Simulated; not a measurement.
# Single-point calculation, with input and output: Ge

System: Ge (8 atoms in the cell).
Method: DFT, PBE, plane waves, PAW, no spin polarisation.

The structure was made by a generator, so it may or may not be a known phase. Figures and captions count atoms from 1; the log counts them from 0 in places.

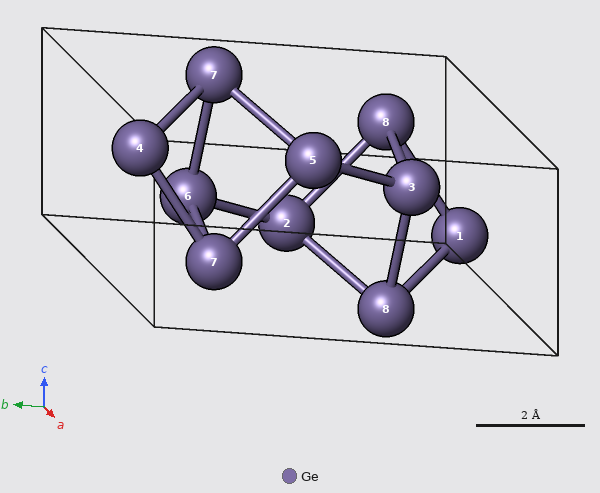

Figure 1. The input geometry (ball-and-stick view of the cell of the calculation, seen at an oblique angle; atoms are numbered from 1 in the order of the input).

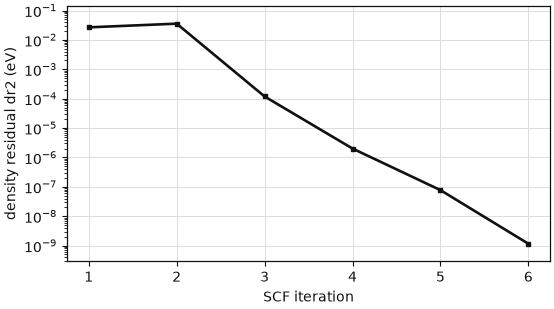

Figure 2. Convergence of the self-consistent field: density residual dr2 against the SCF iteration. The residual falls almost steadily, with no more than small rises.

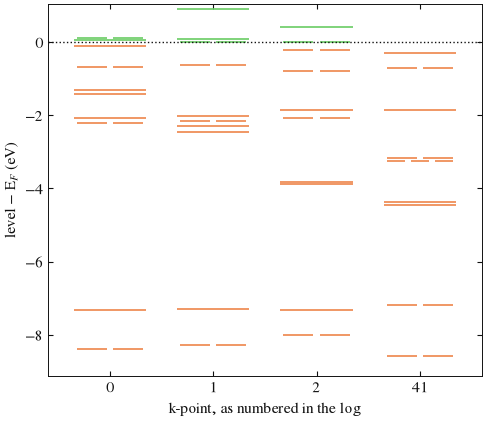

Figure 3. Kohn–Sham levels near the Fermi level (dotted) at the few k-points that the log prints; levels within 0.02 eV of each other stand side by side. The system is metallic on the full mesh.

The input that produced these results follows, with the program's output.

The input
```yaml
crystal:
  lattice:
    - [7.7320670706, 0.0, 0.0]
    - [-3.8660335353, 6.6961665069, 0.0]
    - [0.0, 0.0, 3.6108336478]
  atoms:
    - { symbol: Ge, position: [0.8096656557, 0.1903343443, 0.5] }
    - { symbol: Ge, position: [0.8096656557, 0.6193313115, 0.5] }
    - { symbol: Ge, position: [0.3806686885, 0.1903343443, 0.5] }
    - { symbol: Ge, position: [0.1903343443, 0.8096656557, 0.5] }
    - { symbol: Ge, position: [0.1903343443, 0.3806686885, 0.5] }
    - { symbol: Ge, position: [0.6193313115, 0.8096656557, 0.5] }
    - { symbol: Ge, position: [0.3333333333, 0.6666666667, 0.0] }
    - { symbol: Ge, position: [0.6666666667, 0.3333333333, 0.0] }
basis:
  ecutwfc: 420
kpoints:
  mp_grid: { grid: [6, 6, 10] }
hamiltonian:
  xc: pbe
scf:
  occupations: { method: gaussian, width: 0.1 }
  n_extra_bands: 4
  algorithm: direct_min
output:
  forces: true
  eigenvalues: true
  stress: true
```

Run as:
```bash
dft run input.yaml --threads 1 --pin off --max-ram 2048MiB --backend cpu --events-out ev --progress --plain --runs-dir out
```

Log
```
scf.n_extra_bands = 4 over 56 filled bands (N_el = 112.0): the run solves 60 bands
Engine: dft, aarch64-unknown-linux-gnu
Pseudopotentials: kind: paw
Pseudopotential: Ge, paw, valence charge 14, recommended cutoff 420 eV (normal), Ge.paw
Functional definition: PBE
  parameter kappa = 0.804
  parameter beta = 0.06672455060314922
  exchange = pbe_x(kappa = kappa, mu = beta*pi^2/3)
  correlation = pbe_c(beta = beta)
Crystal: 8 atoms, lattice volume = 186.952 Å³
Basis set: ecut = 420 eV, 3667 PW (Γ), exchange–correlation on 108×108×50 points (8 copies of the dense FFT grid, shifted against one another)
Bands: 60, of which v1, the nominal top of the filled ones, is band 56 counted from 1 (55 counted from 0)
Symmetry: 24 space group operations
Space group: P6/mmm (ITA 191), of the structure as read, at distance tolerance 5.7e-5 Å
k-points: 42 of 360
Non-local potential: Ge, projectors of the file, l = 0: 2, l = 1: 2, l = 2: 3, l = 3: 1
PAW form: soft (Blöchl's): semilocal exchange-correlation on the pseudo side does not see the compensation charge
PAW one-centre angular grid: Ge, 590 points (default); XC on 64 Gauss nodes
Initial density: superposition of atomic densities (neutral atoms: chi_scale 0, normalization atom), corrected by the library's trained network
Initial wavefunctions: pseudopotential atomic-orbital guess
Functional: x = pbe(κ = 0.804, μ = 0.2195149727645171), c = pbe(β = 0.06672455060314922)
SCF iter   1: F=—  HF=-34357.480916 eV  |F-HF|=—  |Δ(HF+E_count)|=         —  Δρ=2.27e-3  dr2=2.68e-2  ethr=1.77e-3  ⟨swp⟩=5.9  Hψ=9214  notcnv=1
preconditioner: auto → LDOS  [metal: Δε(μ)=0.008 eV  Ē_g=20.281 eV  σ=0.100 eV  W_gap=0.05  n_scr=56 (ndim 8)  ℏωp=28.7 eV  f_vac=0.064  D(μ)=2.91/eV (n_scr^D=12)  β→1.0]
SCF iter   2: F=—  HF=-34357.486035 eV  |F-HF|=—  |Δ(HF+E_count)|=   5.12e-3  Δρ=1.79e-3  dr2=3.57e-2  ethr=2.39e-5  ⟨swp⟩=5.0  Hψ=7811  notcnv=0  defer=1
iter 3 solved again at ethr=5.97e-8 eV; its pass at ethr=2.39e-5 eV (dr2=6.69e-5 eV) is discarded
SCF iter   3: F=—  HF=-34357.477629 eV  |F-HF|=—  |Δ(HF+E_count)|=   8.41e-3  Δρ=2.27e-4  dr2=1.19e-4  ethr=5.97e-8  ⟨swp⟩=4.6  Hψ=14515  notcnv=0
eigensolver tolerance schedule calibrated: the retry pair's looser diagonalisation under-reported the residual by θ = 0.44 (0.17/decade); ethr = c·dr2/N_el runs at the constant in force after the calibration composes with the one it found (an armed cap, an earlier calibration), c = 3.5e-2
SCF iter   4: F=—  HF=-34357.477579 eV  |F-HF|=—  |Δ(HF+E_count)|=   5.05e-5  Δρ=3.23e-5  dr2=2.01e-6  ethr=3.75e-8  ⟨swp⟩=3.3  Hψ=7278  notcnv=0
SCF iter   5: F=—  HF=-34357.477577 eV  |F-HF|=—  |Δ(HF+E_count)|=   1.97e-6  Δρ=7.06e-6  dr2=7.74e-8  ethr=6.32e-10  ⟨swp⟩=4.2  Hψ=8007  notcnv=0
SCF iter   6: F=-34357.477577 eV  HF=-34357.477577 eV  |F-HF|=4.96e-9  |Δ(HF+E_count)|=   5.14e-8  Δρ=9.27e-7  dr2=1.16e-9  ethr=2.44e-11  ⟨swp⟩=4.1  Hψ=8939  notcnv=0
SCF 1 converged in 6 iterations: F = -34357.477577 eV  dr2 = 1.16e-9
  Residual-converged pass: ⟨swp⟩=2.9  Hψ=3386  notcnv=0  max |occ|·‖R‖ = 6.6e-6 eV (tolerance 6.7e-6 eV)  dr2=1.18e-9  dr2_onsite=5.16e-9  max |Δocc| = 5.1e-11
  greatest PAW one-centre occupation: 0.998 electrons in one spin orbital (limit 2), on the Ge atom at site 3 (counted from 0), in its partial waves of l = 2
SCF converged after 6 iterations
Stability not checked: this state was not tested for a lower state beside it, because a direct minimisation reached the state, and no test of it is asked (direct_minimisation; see scf.lower_state_search)
Free energy (F): -34357.477577 eV
Harris-Foulkes:  -34357.477577 eV  (|F-HF|=4.96e-9)
Internal energy: -34357.463354 eV  (E = F + TS)
E sigma→0 (E₀):  -34357.470465 eV
Entropy (-TS):   -0.014223 eV (-1.778 meV/atom)
Fermi energy:    8.068524 eV
--- Per-component energies (eV) ---
  E_band       = -1234.943973
  E_kinetic    = 882.785160
  E_local      = -20176.763668  (includes V_loc(G=0)·N_el)
  E_nonlocal   = 3334.435157
  E_hartree    = 8857.402489
  E_xc         = -601.719017
  E_vxc        = -512.570359  (∫ρ·V_xc dr)
  E_paw        = -16144.968669  (= ΣΔE_a)
  E_vpaw       = -2477.632180  (= ΣTr[D̂ρ^β])
  E_aug_tail   = 0.002369  (compensation charges beyond the density's cutoff)
  E_ewald      = -10508.637177
  E_smearing   = -0.014223  (= −TS)
  E_closure    = 0.000000  (closes the sum)
  Σ components = -34357.477577   (vs F -34357.477577, Δ=0.00e0)
--- Forces (eV/Å), atoms counted from 1 ---
  atom   1  Ge    -0.00081819     0.00047238     0.00000000
  atom   2  Ge     0.00000000    -0.00094477     0.00000000
  atom   3  Ge     0.00081819     0.00047238     0.00000000
  atom   4  Ge     0.00081819    -0.00047238     0.00000000
  atom   5  Ge    -0.00000000     0.00094477     0.00000000
  atom   6  Ge    -0.00081819    -0.00047238     0.00000000
  atom   7  Ge    -0.00000000     0.00000000     0.00000000
  atom   8  Ge    -0.00000000    -0.00000000     0.00000000
  max |Σ_I F_I| component: 8.32e-17 eV/Å
--- Stress (GPa, compression-positive) ---
        0.013553       0.000000       0.000000
        0.000000       0.013553       0.000000
        0.000000       0.000000      -0.045718
  P = ⅓ Tr σ = -0.0062 GPa (-0.062 kbar)
--- Band table (eV; the first three rows and the last of 42) ---
  k-point 0: bands = ["-16.6791", "-16.6791", "-16.6663", "-16.6607", "-16.6607", "-16.6603", "-16.6603", "-16.6486", "-16.6449", "-16.6369", "-16.6369", "-16.6135", "-16.5977", "-16.5964", "-16.5826", "-16.5826", "-16.5815", "-16.5815", "-16.5645", "-16.5645", "-16.5545", "-16.5209", "-16.5209", "-16.5205", "-16.5205", "-16.5084", "-16.5084", "-16.5004", "-16.4838", "-16.4680", "-16.4680", "-16.4643", "-16.4483", "-16.4483", "-16.4250", "-16.4239", "-16.4239", "-16.4193", "-16.4090", "-16.4090", "-4.4503", "-2.8747", "-1.4030", "-1.4030", "-0.3101", "-0.3101", "0.7440", "5.8548", "5.8548", "5.9932", "6.6568", "6.7467", "7.3831", "7.3831", "7.9482", "8.1137", "8.1683", "8.1683", "10.0353", "10.0353"]
  k-point 1: bands = ["-16.6763", "-16.6763", "-16.6655", "-16.6614", "-16.6614", "-16.6584", "-16.6584", "-16.6449", "-16.6446", "-16.6336", "-16.6336", "-16.6092", "-16.5982", "-16.5973", "-16.5905", "-16.5905", "-16.5712", "-16.5712", "-16.5645", "-16.5645", "-16.5554", "-16.5289", "-16.5289", "-16.5218", "-16.5218", "-16.5010", "-16.5010", "-16.5006", "-16.4824", "-16.4713", "-16.4713", "-16.4656", "-16.4492", "-16.4492", "-16.4271", "-16.4244", "-16.4244", "-16.4193", "-16.4126", "-16.4126", "-4.3458", "-2.7602", "-1.3247", "-1.3247", "-0.2172", "-0.2172", "0.7638", "5.6039", "5.7861", "5.9129", "5.9129", "6.0501", "7.4392", "7.4392", "8.0755", "8.0755", "8.1530", "8.9714", "9.2621", "9.2621"]
  k-point 2: bands = ["-16.6682", "-16.6682", "-16.6634", "-16.6618", "-16.6618", "-16.6531", "-16.6531", "-16.6447", "-16.6341", "-16.6276", "-16.6276", "-16.5996", "-16.5995", "-16.5978", "-16.5948", "-16.5948", "-16.5654", "-16.5654", "-16.5577", "-16.5577", "-16.5571", "-16.5412", "-16.5412", "-16.5249", "-16.5249", "-16.5013", "-16.4950", "-16.4950", "-16.4793", "-16.4764", "-16.4764", "-16.4698", "-16.4524", "-16.4524", "-16.4329", "-16.4258", "-16.4258", "-16.4218", "-16.4218", "-16.4192", "-4.0369", "-2.4168", "-1.1021", "-1.1021", "0.0513", "0.0513", "0.7406", "4.1978", "4.2315", "5.9819", "5.9819", "6.2067", "7.2634", "7.2634", "7.8459", "7.8459", "8.0764", "8.0764", "8.4846", "9.2362"]
  k-point 41: bands = ["-16.6843", "-16.6607", "-16.6496", "-16.6496", "-16.6404", "-16.6318", "-16.6318", "-16.6282", "-16.6282", "-16.6072", "-16.6059", "-16.6020", "-16.6020", "-16.5797", "-16.5797", "-16.5785", "-16.5785", "-16.5776", "-16.5765", "-16.5471", "-16.5471", "-16.5269", "-16.5243", "-16.5243", "-16.5238", "-16.5238", "-16.5171", "-16.4944", "-16.4850", "-16.4850", "-16.4837", "-16.4712", "-16.4712", "-16.4614", "-16.4614", "-16.4596", "-16.4378", "-16.4378", "-16.4357", "-16.3959", "-1.6358", "-1.6358", "-1.3838", "-0.4958", "-0.4958", "0.8781", "0.8781", "3.6245", "3.7010", "4.8055", "4.8055", "4.8162", "4.8908", "4.8908", "6.2137", "7.3594", "7.3594", "7.7552", "9.1608", "9.1608"]
```

Results in brief

```json
{"quantity": "outcome", "value": "converged"}
{"quantity": "space group (tolerance 0.01 Å)", "value": "P6/mmm (191)"}
{"quantity": "electrons treated", "value": "112"}
{"quantity": "free energy", "value": "−34357.4776 eV"}
{"quantity": "Fermi energy", "value": "8.069 eV"}
{"quantity": "gap on the k-point mesh", "value": "none (metallic)"}
{"quantity": "pressure", "value": "−0.01 GPa"}
{"quantity": "largest force (length of the vector)", "value": "0.001 eV/Å"}
{"quantity": "hardware", "value": "1 thread of Arm Neoverse V1, 24 GiB of memory available, shared host"}
{"quantity": "wall time", "value": "2.7 min"}
{"quantity": "peak memory", "value": "1.3 GiB"}
```

Settings chosen away from the usual ones: scf.n_extra_bands set to 4; scf.algorithm set to direct_min.
